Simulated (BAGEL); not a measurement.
# C6H10 (3-methylcyclopentene): HF/STO-3G (density fitting with cc-pvqz-jkfit)

What is the energy change on altering one bond length of C6H10 (3-methylcyclopentene) at HF/STO-3G (density fitting with cc-pvqz-jkfit)? 

Program for the calculation: BAGEL 1.2.2.

**1. Starting point**

The species is C6H10 (16 atoms), meant as a singlet with charge 0. As SMILES, `CC1C=CCC1`. The coordinates come from a PBE0-D4/def2-TZVP relaxation. This is one conformer, not always the lowest.

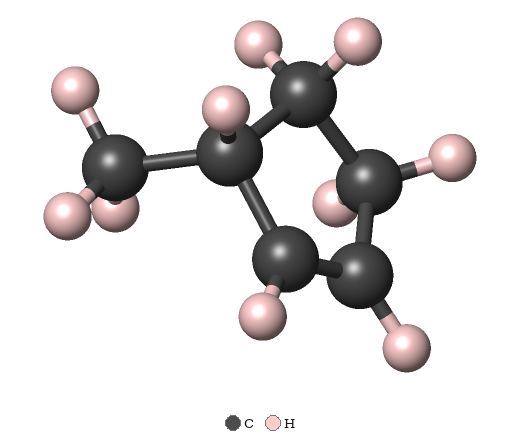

Viewed from a chosen angle; carbon dark grey, hydrogen pink.

**2. A single-point energy at HF/STO-3G (density fitting with cc-pvqz-jkfit)**

input.json

```json
{ "bagel": [

{
  "title": "molecule",
  "basis": "sto-3g",
  "df_basis": "cc-pvqz-jkfit",
  "angstrom": "true",
  "geometry": [
    { "atom": "C", "xyz": [      -0.586730,      -0.470560,       1.710930 ] },
    { "atom": "C", "xyz": [       0.393700,       0.225120,       0.770530 ] },
    { "atom": "C", "xyz": [       1.117260,      -0.765490,      -0.100350 ] },
    { "atom": "C", "xyz": [       0.703660,      -0.726470,      -1.361210 ] },
    { "atom": "C", "xyz": [      -0.348860,       0.321200,      -1.573850 ] },
    { "atom": "C", "xyz": [      -0.295020,       1.133300,      -0.268910 ] },
    { "atom": "H", "xyz": [      -0.073410,      -1.178140,       2.367300 ] },
    { "atom": "H", "xyz": [      -1.335880,      -1.028830,       1.142510 ] },
    { "atom": "H", "xyz": [      -1.107490,       0.255100,       2.341330 ] },
    { "atom": "H", "xyz": [       1.098100,       0.802630,       1.379800 ] },
    { "atom": "H", "xyz": [       1.844400,      -1.466730,       0.294740 ] },
    { "atom": "H", "xyz": [       1.044910,      -1.389150,      -2.148560 ] },
    { "atom": "H", "xyz": [      -0.158950,       0.940160,      -2.455500 ] },
    { "atom": "H", "xyz": [      -1.328330,      -0.146410,      -1.735090 ] },
    { "atom": "H", "xyz": [       0.312850,       2.027170,      -0.427860 ] },
    { "atom": "H", "xyz": [      -1.280210,       1.467110,       0.064210 ] }
  ]
},

{ "title": "hf" },

{ "title": "print", "file": "orbitals.molden", "orbitals": "true" }

]}
```

On the command line:

```bash
$ BAGEL_NUM_THREADS=1 BAGEL input.json > input.out
```

Standard output:

```text
* using 1 threads per process

  ===============================================================
  ===============================================================

  *** Geometry ***

  { "atom" : "C", "xyz" : [     -1.108759,     -0.889230,      3.233189 ] },
  { "atom" : "C", "xyz" : [      0.743985,      0.425415,      1.456091 ] },
  { "atom" : "C", "xyz" : [      2.111315,     -1.446566,     -0.189634 ] },
  { "atom" : "C", "xyz" : [      1.329725,     -1.372829,     -2.572314 ] },
  { "atom" : "C", "xyz" : [     -0.659250,      0.606980,     -2.974145 ] },
  { "atom" : "C", "xyz" : [     -0.557507,      2.141627,     -0.508166 ] },
  { "atom" : "H", "xyz" : [     -0.138725,     -2.226362,      4.473549 ] },
  { "atom" : "H", "xyz" : [     -2.524447,     -1.944207,      2.159031 ] },
  { "atom" : "H", "xyz" : [     -2.092853,      0.482069,      4.424472 ] },
  { "atom" : "H", "xyz" : [      2.075108,      1.516751,      2.607444 ] },
  { "atom" : "H", "xyz" : [      3.485411,     -2.771718,      0.556978 ] },
  { "atom" : "H", "xyz" : [      1.974594,     -2.625113,     -4.060190 ] },
  { "atom" : "H", "xyz" : [     -0.300372,      1.776645,     -4.640223 ] },
  { "atom" : "H", "xyz" : [     -2.510180,     -0.276675,     -3.278845 ] },
  { "atom" : "H", "xyz" : [      0.591201,      3.830796,     -0.808538 ] },
  { "atom" : "H", "xyz" : [     -2.419246,      2.772436,      0.121339 ] },

  Number of auxiliary basis functions:     1146

  Since a DF basis is specified, we compute 2- and 3-index integrals:
    o Being stored without compression. Storage requirement is 0.015 GB

  Number of basis functions:       40
  Number of electrons      :       46

    * METHOD: MOLECULE                             2.05

  *** RHF ***

  === Nuclear Repulsion ===
   237.2271742683

      * DIIS with orbital gradients will be used.

  === RHF iteration (sto-3g) ===
      0       -230.21157763          0.00689561           0.14
      1       -230.24883310          0.00178339           0.14
      2       -230.25126420          0.00033758           0.14
      3       -230.25133287          0.00002317           0.14
      4       -230.25133312          0.00000945           0.14
      5       -230.25133316          0.00000152           0.14
      6       -230.25133316          0.00000049           0.14
      7       -230.25133316          0.00000018           0.14
      8       -230.25133316          0.00000004           0.14
      9       -230.25133316          0.00000001           0.13
     10       -230.25133316          0.00000000           0.13
    * SCF iteration converged.

    * Permanent dipole moment:
           (    0.034147,    -0.019981,    -0.016967) a.u.

    * METHOD: HF                                   1.78

    * METHOD: PRINT                                0.00

  ===============================================================
```

It took 4.2 s on 1 thread of Arm Neoverse V1, shared host; peak memory 0.13 GiB.

**3. The distorted shape**

job.json

```json
{ "bagel" : [

{
  "title" : "molecule",
  "basis" : "sto-3g",
  "df_basis" : "cc-pvqz-jkfit",
  "angstrom" : "true",
  "geometry" : [
    { "atom" : "C", "xyz" : [   -1.432016,   -1.163577,    0.979800 ] },
    { "atom" : "C", "xyz" : [   -0.451586,   -0.467897,    0.039400 ] },
    { "atom" : "C", "xyz" : [    0.271974,   -1.458507,   -0.831480 ] },
    { "atom" : "C", "xyz" : [   -0.141626,   -1.419487,   -2.092340 ] },
    { "atom" : "C", "xyz" : [   -1.194146,   -0.371817,   -2.304980 ] },
    { "atom" : "C", "xyz" : [   -1.140306,    0.440283,   -1.000040 ] },
    { "atom" : "H", "xyz" : [   -0.918696,   -1.871157,    1.636170 ] },
    { "atom" : "H", "xyz" : [   -2.181166,   -1.721847,    0.411380 ] },
    { "atom" : "H", "xyz" : [   -1.952776,   -0.437917,    1.610200 ] },
    { "atom" : "H", "xyz" : [    1.098100,    0.802630,    1.379800 ] },
    { "atom" : "H", "xyz" : [    0.999114,   -2.159747,   -0.436390 ] },
    { "atom" : "H", "xyz" : [    0.199624,   -2.082167,   -2.879690 ] },
    { "atom" : "H", "xyz" : [   -1.004236,    0.247143,   -3.186630 ] },
    { "atom" : "H", "xyz" : [   -2.173616,   -0.839427,   -2.466220 ] },
    { "atom" : "H", "xyz" : [   -0.532436,    1.334153,   -1.158990 ] },
    { "atom" : "H", "xyz" : [   -2.125496,    0.774093,   -0.666920 ] }
  ]
},
{ "title" : "hf" },
{ "title" : "print", "file" : "orbitals.molden", "orbitals" : "true" }

]}
```

On the command line:

```bash
$ BAGEL_NUM_THREADS=1 BAGEL job.json > job.out
```

Standard output:

```text
* using 1 threads per process

  ===============================================================
  ===============================================================

  *** Geometry ***

  { "atom" : "C", "xyz" : [     -2.706118,     -2.198842,      1.851554 ] },
  { "atom" : "C", "xyz" : [     -0.853374,     -0.884197,      0.074455 ] },
  { "atom" : "C", "xyz" : [      0.513956,     -2.756179,     -1.571269 ] },
  { "atom" : "C", "xyz" : [     -0.267634,     -2.682442,     -3.953950 ] },
  { "atom" : "C", "xyz" : [     -2.256609,     -0.702632,     -4.355781 ] },
  { "atom" : "C", "xyz" : [     -2.154866,      0.832014,     -1.889802 ] },
  { "atom" : "H", "xyz" : [     -1.736084,     -3.535974,      3.091913 ] },
  { "atom" : "H", "xyz" : [     -4.121806,     -3.253819,      0.777396 ] },
  { "atom" : "H", "xyz" : [     -3.690212,     -0.827543,      3.042837 ] },
  { "atom" : "H", "xyz" : [      2.075108,      1.516751,      2.607444 ] },
  { "atom" : "H", "xyz" : [      1.888052,     -4.081330,     -0.824658 ] },
  { "atom" : "H", "xyz" : [      0.377235,     -3.934725,     -5.441825 ] },
  { "atom" : "H", "xyz" : [     -1.897731,      0.467033,     -6.021858 ] },
  { "atom" : "H", "xyz" : [     -4.107539,     -1.586287,     -4.660480 ] },
  { "atom" : "H", "xyz" : [     -1.006158,      2.521184,     -2.190174 ] },
  { "atom" : "H", "xyz" : [     -4.016605,      1.462824,     -1.260296 ] },

  Number of auxiliary basis functions:     1146

  Since a DF basis is specified, we compute 2- and 3-index integrals:
    o Being stored without compression. Storage requirement is 0.015 GB

  Number of basis functions:       40
  Number of electrons      :       46

    * METHOD: MOLECULE                             2.09

  *** RHF ***

  === Nuclear Repulsion ===
   233.2454215188

      * DIIS with orbital gradients will be used.

  === RHF iteration (sto-3g) ===
      0       -229.78308691          0.01256127           0.14
      1       -229.83773388          0.01360429           0.14
      2       -229.94328864          0.00160997           0.14
      3       -229.94530010          0.00053096           0.14
      4       -229.94548031          0.00018708           0.14
      5       -229.94550396          0.00005901           0.14
      6       -229.94550718          0.00002021           0.14
      7       -229.94550766          0.00000788           0.14
      8       -229.94550771          0.00000201           0.14
      9       -229.94550772          0.00000058           0.14
     10       -229.94550772          0.00000020           0.14
     11       -229.94550772          0.00000008           0.14
     12       -229.94550772          0.00000003           0.14
     13       -229.94550772          0.00000001           0.14
    * SCF iteration converged.

    * Permanent dipole moment:
           (    0.477085,     0.350715,     0.462650) a.u.

    * METHOD: HF                                   2.24

    * METHOD: PRINT                                0.00

  ===============================================================
```

It took 4.5 s on 1 thread of Arm Neoverse V1, shared host; peak memory 0.13 GiB.

**4. Summary of results**

Level: HF/STO-3G (density fitting with cc-pvqz-jkfit).

| quantity | value |
| --- | --- |
| first shape: total energy | -230.25133 Eh |
| first shape: dipole moment | 0.11 D |
| first shape: HOMO energy | -7.80 eV |
| first shape: LUMO energy | 8.85 eV |
| first shape: HOMO–LUMO gap | 16.64 eV |
| distorted shape: total energy | -229.94551 Eh |
| distorted shape: dipole moment | 1.91 D |
| distorted shape: HOMO energy | -5.08 eV |
| distorted shape: LUMO energy | 3.63 eV |
| distorted shape: HOMO–LUMO gap | 8.71 eV |
| energy change with the C2–H10 bond stretched from 1.096 to 2.411 Å | 8.322 eV |

What this shows: One bond (distorted shape) is far stretched, which a spin-restricted single reference describes badly; a broken-symmetry solution may lie lower. With the C2–H10 bond stretched from 1.096 to 2.411 Å the energy rises by 8.32 eV (803 kJ/mol). The first shape isn't relaxed at this level, so the change isn't measured from a minimum. A restricted reference can't describe the breaking bond well at this length. The minimal basis adds a large error of its own.
